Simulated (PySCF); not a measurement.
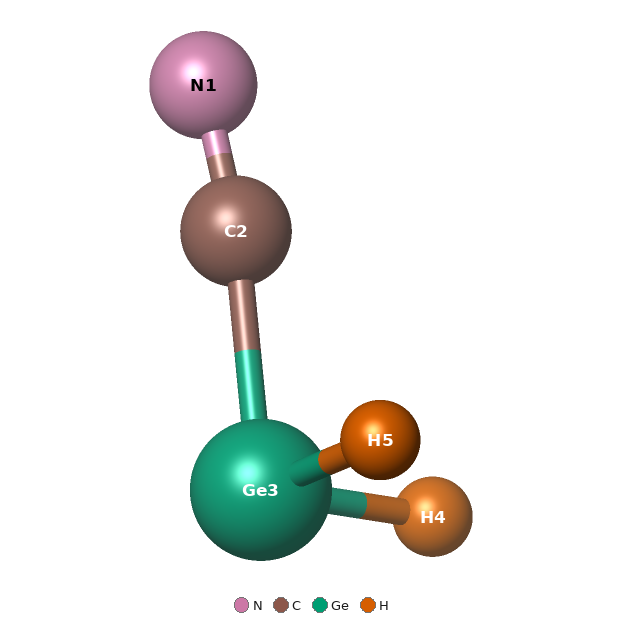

Charge −1, singlet. The computed structure is the end point of a PBE0-D3(BJ)/def2-SVP optimisation. No frequency run is at hand to confirm it as a minimum. Properties computed with B3LYP/pcJ-1 (pcSseg-1 on Ge) indirect spin-spin coupling, non-relativistic, gas phase (PySCF 2.14.0). Isotopes: 13C, 1H, 15N.

Give the spin–spin coupling constants of these pairs, with the number of bonds between them: N1/C2, C2/H4, C2/H5, H4/H5, N1/H4, N1/H5.

| pair | bonds apart | J (Hz) |
| --- | --- | --- |
| N1, C2 | 1 | −10.0 |
| C2, H4 | 2 | −2.2 |
| C2, H5 | 2 | −2.2 |
| H4, H5 | 2 | −8.9 |
| N1, H4 | 3 | −1.3 |
| N1, H5 | 3 | −1.3 |

The PySCF run behind this (5 atoms in its input) took 4.1 s of wall time on one thread (processor not recorded).
